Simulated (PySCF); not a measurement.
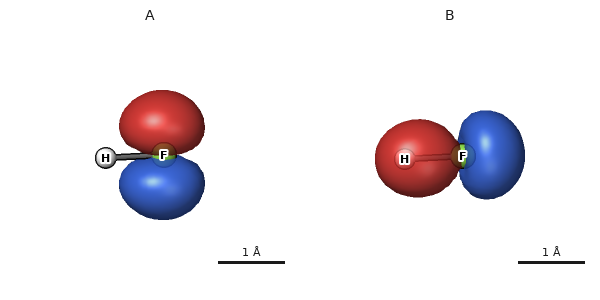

Figure. HF. Two frontier orbitals, each drawn at the value that holds 80 % of its norm (blue and red are the two phases), in no order; of a degenerate pair one member is drawn.

The calculation used PySCF, PBE0/def2-TZVP, non-relativistic Hamiltonian with scalar-relativistic core potentials where named, at a bond length of 0.921 Å.

Name the orbitals and rank them from lowest to highest energy.

Orbital B: σ, occupied, −15.35 eV; mainly on F (80 %).
Orbital A: π, occupied, −11.64 eV; mainly on F (100 %).
